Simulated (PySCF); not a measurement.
## Core-level calculation, with input and output: GaSiNH8S

- system: GaSiNH8S, SMILES [NH3+][GaH2-][S][SiH3]
- method: delta-SCF UKS PBE, pcX-2 on the ionised atom, pcseg-1 elsewhere, spin-free X2C (PySCF 2.14.0)

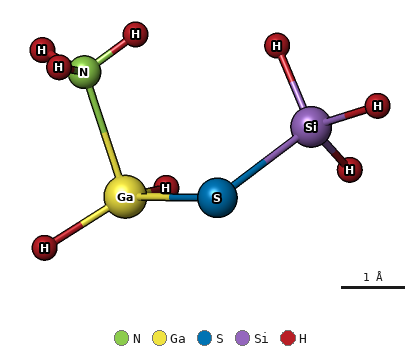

*The structure as given in the input (ball-and-stick view, seen at a tilt). Sticks mark near contacts.*

**Key numbers**

```tsv
quantity	value
outcome	converged
hardware	1 CPU thread, shared host
wall time	19 s
peak memory	0.64 GiB
```

**Input file**
```
{"job": {"kind": "xps", "xc": "PBE"}, "charge": 0, "multiplicity": 1}
N     -1.733438     0.310483     0.332448
Ga    -0.546179    -1.419498    -0.049307
S      1.235795    -0.745011     1.209292
Si     1.994859     0.658993    -0.189601
H     -1.901837     0.387363     1.335801
H     -2.632821     0.346370    -0.147998
H     -1.190656     1.130397     0.053599
H     -0.341380    -1.278669    -1.603259
H     -1.380776    -2.547731     0.652289
H      2.501649     0.037027    -1.450444
H      3.098743     1.439433     0.446136
H      0.936781     1.652783    -0.598630
```

The first line tells a small driver script what to run in PySCF; the rest is the geometry in Å.

Run as:
```bash
OMP_NUM_THREADS=1 python <driver script> task.json out
```

**What the program printed**
```
ground state, core basis on atom 0 (N), 148 functions
  cycle   1  E = -2687.88610600  |g| = 4.58e-01
  cycle   2  E = -2687.79482057  |g| = 7.26e-01
  cycle   3  E = -2687.94360931  |g| = 8.90e-02
  cycle   4  E = -2687.94663729  |g| = 2.44e-02
  cycle   5  E = -2687.94682388  |g| = 1.16e-02
  cycle   6  E = -2687.94685693  |g| = 2.72e-03
  cycle   7  E = -2687.94685791  |g| = 5.02e-04
  cycle   8  E = -2687.94685880  |g| = 1.86e-04
  E(ground) = -2687.95091792 Eh
hole in N 1s of atom 0
  cycle   1  E = -2672.32443961  |g| = 1.87e+00
  cycle   2  E = -2663.30923186  |g| = 3.61e+00
[... 49 cycles left out ...]
  cycle  11  E = -2620.26792521  |g| = 9.71e-05
  E(ion) = -2620.27218669 Eh   <S^2> = 0.7515   hole on atom = 1.000   binding energy = 1843.170 eV
hole in Si 2p of atom 3
  cycle   1  E = -2683.76046957  |g| = 1.23e+00
  cycle   2  E = -2682.93934035  |g| = 1.58e+00
  cycle   3  E = -2683.92408650  |g| = 4.68e-01
  cycle   4  E = -2684.06685704  |g| = 2.12e-01
  cycle   5  E = -2684.09349961  |g| = 8.76e-02
  cycle   6  E = -2684.09958350  |g| = 1.84e-02
  cycle   7  E = -2684.09978709  |g| = 4.81e-03
  cycle   8  E = -2684.09979558  |g| = 2.91e-03
  cycle   9  E = -2684.09979825  |g| = 3.61e-04
  E(ion) = -2684.10401263 Eh   <S^2> = 0.7521   hole on atom = 1.002   binding energy = 106.218 eV
  2p3/2 = 105.985 eV   2p1/2 = 106.609 eV
```

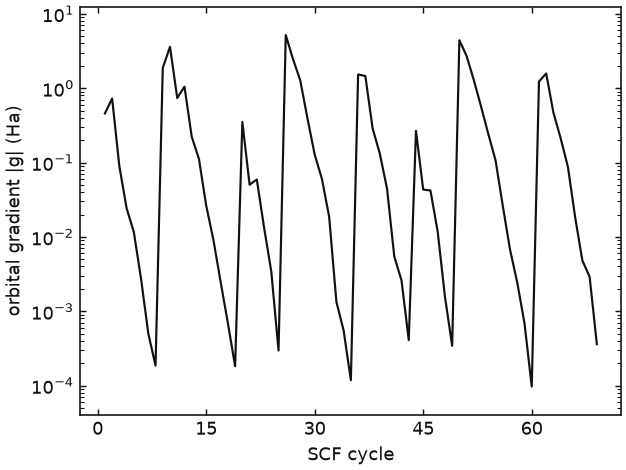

*Convergence of the self-consistent field: orbital gradient |g| against the SCF cycle.*

All cycles printed in the log are drawn one after another.

Hardware: one thread of Arm Neoverse V1. The machine was shared with other jobs.
